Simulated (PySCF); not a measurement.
# Run report: GeSi3H10, excited-state calculation

- system: GeSi3H10 (n-SiGeSiSiH10)
- method: TDDFT CAM-B3LYP/def2-SVPD, vertical, gas phase, core orbitals frozen in the response (PySCF 2.14.0)

The geometry comes from this level: PBE0-D3(BJ)/def2-SVP.

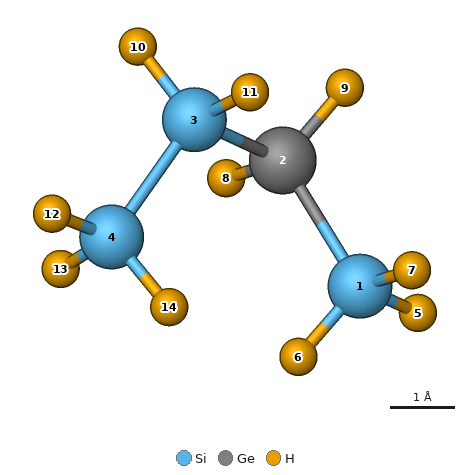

Fig. 1: The input geometry (ball-and-stick view, seen at a tilt; atoms are numbered from 1 in the order of the input). Sticks mark near contacts.

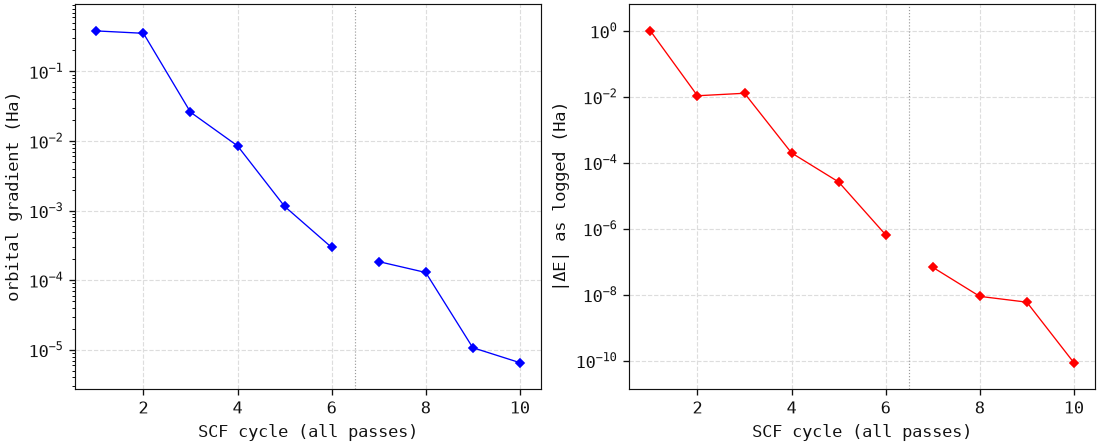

Fig. 2: Convergence of the self-consistent field: orbital gradient and size of the energy change against the SCF cycle. The dotted line marks the change from a coarse to the final integration grid. The first 6 cycles use a coarse grid, the final grid takes over at cycle 7, and the field converges after 10 cycles in all.

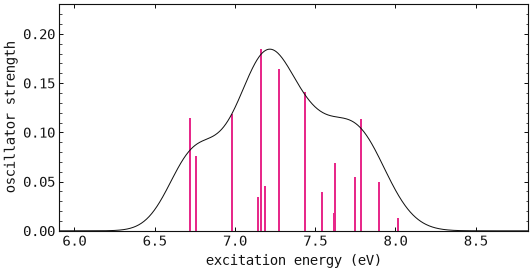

Fig. 3: Computed excitations as sticks (degenerate states added up, dark ones marked on the axis), with a Gaussian envelope of 0.35 eV full width at half maximum, scaled to the tallest. Of the 15 states the lowest lies at 6.72 eV (f = 0.114); the strongest line is at 7.16 eV, or 173 nm (f = 0.185).

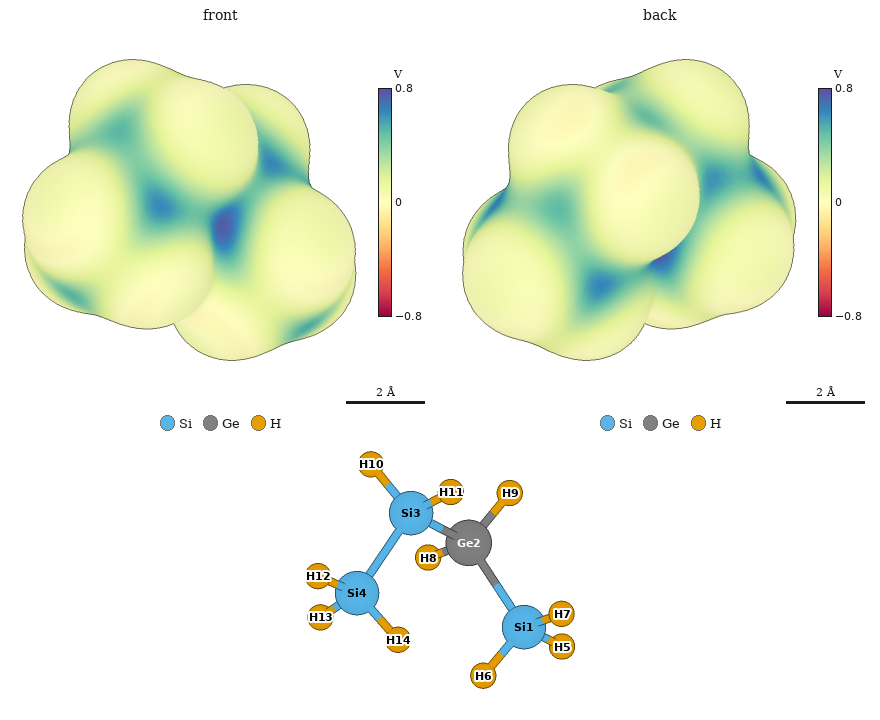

Fig. 4: The molecular electrostatic potential painted on the density surface at 0.001 e/bohr³, seen at a tilt and from behind; the colour scale runs from red (negative) to blue (positive). The bare structure is drawn below in the same view. A positive charge is drawn to the negative regions and a negative charge to the positive ones. Its dipole moment is 0.08 D.

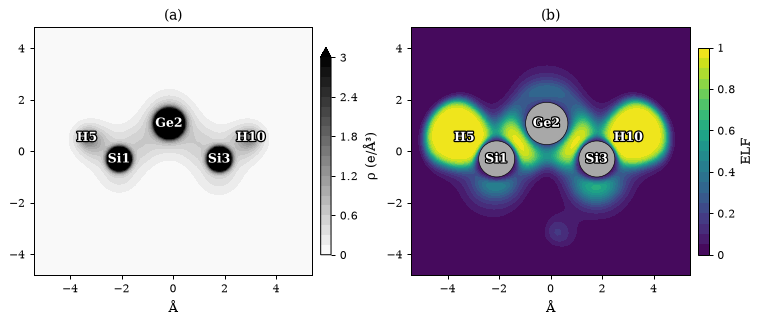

Fig. 5: (a) total electron density; (b) electron localisation function on the plane of atoms Si1, Ge2 and Si3. Grey discs, where drawn, cover atomic cores. Si–Ge (2.38 Å): ρ at the midpoint is about 0.61 e/Å³; the ELF peaks at about 0.95 between the atoms (a covalent bond). Si–H (1.49 Å): ρ is about 0.76 e/Å³ halfway; the ELF climbs to about 1 towards the hydrogen, as it does in any bond to H.

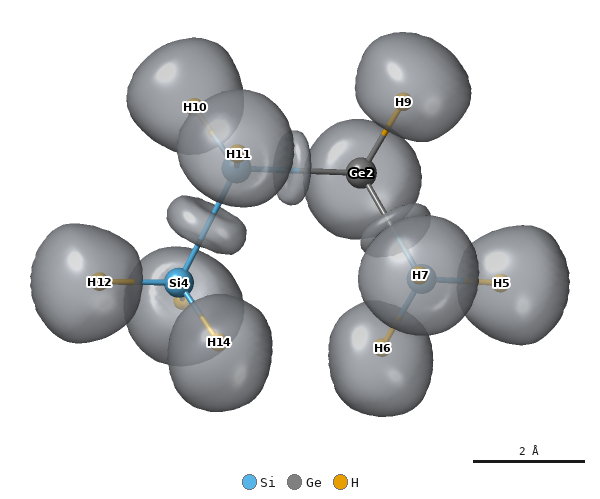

Fig. 6: Isosurface of the electron localisation function at 0.85 (grey), seen face on. Core shells and regions of very low density are left out.

The input that produced these results follows, with the program's output.

Input:
```
{"job": {"kind": "uv", "xc": "CAM-B3LYP", "basis": "def2-SVPD", "ip": false, "nstates": 15}, "charge": 0, "multiplicity": 1}
Si     2.110213     1.014422    -0.364230
Ge    -0.196435     1.433396    -0.785610
Si    -1.523568     0.081897     0.663633
Si    -0.840598    -2.153224     0.475726
H      2.981458     1.866117    -1.229959
H      2.409962    -0.424668    -0.638647
H      2.419999     1.300455     1.070110
H     -0.525954     1.079618    -2.250748
H     -0.517195     2.927416    -0.575719
H     -2.975673     0.208054     0.321948
H     -1.323659     0.544263     2.073821
H     -1.684258    -3.053840     1.320002
H     -0.939329    -2.593769    -0.950186
H      0.585616    -2.273936     0.913071
```

The first line tells a small driver script what to run in PySCF; the rest is the geometry in Å.

Run as:
```bash
OMP_NUM_THREADS=1 python <driver script> task.json out
```

The program's output:
```
coarse grid: 51376 points
cycle   1  E = -2951.0505474534  dE = -9.886e-01  |g| = 3.815e-01  |ddm| = 3.728e+00
cycle   2  E = -2951.0612522997  dE = -1.070e-02  |g| = 3.525e-01  |ddm| = 6.491e-01
cycle   3  E = -2951.0739753910  dE = -1.272e-02  |g| = 2.594e-02  |ddm| = 2.971e-01
cycle   4  E = -2951.0741726192  dE = -1.972e-04  |g| = 8.516e-03  |ddm| = 8.214e-02
cycle   5  E = -2951.0741986797  dE = -2.606e-05  |g| = 1.150e-03  |ddm| = 1.979e-02
cycle   6  E = -2951.0741993300  dE = -6.504e-07  |g| = 2.957e-04  |ddm| = 3.119e-03
final grid: 102536 points
cycle   7  E = -2951.0741459232  dE = -6.747e-08  |g| = 1.850e-04  |ddm| = 2.577e-03
cycle   8  E = -2951.0741459320  dE = -8.845e-09  |g| = 1.290e-04  |ddm| = 6.010e-04
cycle   9  E = -2951.0741459379  dE = -5.896e-09  |g| = 1.072e-05  |ddm| = 2.070e-04
cycle  10  E = -2951.0741459380  dE = -8.640e-11  |g| = 6.532e-06  |ddm| = 4.008e-05
converged SCF energy = -2951.0741459380

Static polarisability (au): isotropic 126.198, principal 105.962 127.163 145.469

Singlet excitations
state   eV       nm        f      main configurations
  1   6.7189    184.5   0.11426   H->L 0.68, H->L+1 0.14, H->L+4 0.08
  2   6.7545    183.6   0.07581   H->L+3 0.39, H->L+1 0.25, H->L+2 0.17
  3   6.9795    177.6   0.11901   H->L+4 0.22, H->L 0.19, H-1->L 0.18
  4   7.1412    173.6   0.03431   H-1->L 0.45, H->L+4 0.31
  5   7.1642    173.1   0.18453   H->L+1 0.27, H->L+3 0.22, H-1->L 0.17
  6   7.1858    172.5   0.04550   H->L+2 0.39, H-1->L+1 0.22, H->L+4 0.09
  7   7.2735    170.5   0.16413   H-1->L+1 0.39, H->L+2 0.22, H-1->L+2 0.13
  8   7.4341    166.8   0.14111   H->L+5 0.51, H-1->L+2 0.17
  9   7.5432    164.4   0.03931   H-1->L+2 0.21, H-1->L+4 0.13, H-1->L+3 0.13
 10   7.6140    162.8   0.01812   H-1->L+3 0.23, H-1->L+4 0.20, H-1->L+2 0.12
 11   7.6252    162.6   0.06938   H-1->L+3 0.27, H->L+7 0.18, H-1->L+4 0.17
 12   7.7494    160.0   0.05506   H->L+6 0.35, H-1->L+5 0.27
 13   7.7852    159.3   0.11361   H-2->L 0.58, H-2->L+1 0.09
 14   7.8997    156.9   0.04994   H-2->L+1 0.47, H-1->L+6 0.13, H-2->L+2 0.11
 15   8.0144    154.7   0.01257   H->L+7 0.30, H-2->L+3 0.20, H-1->L+4 0.13

Triplet excitations (Tamm-Dancoff, eV): 5.9542 6.0499 6.3639 6.4710
```

Key numbers:

- outcome: converged
- total energy: −2951.074146 hartree
- HOMO: −9.00 eV
- LUMO: 0.59 eV
- dipole moment: 0.08 D
- mean polarisability: 126.20 a.u.
- lowest singlet excitation: 6.72 eV
- hardware: 1 CPU thread, shared host
- wall time: 1.9 min
- peak memory: 0.92 GiB

Notes:

Spin–orbit coupling is left out, which matters for the heavy atoms.

Hardware: one thread of Intel Xeon at 2.5 GHz. The machine was shared with other jobs.
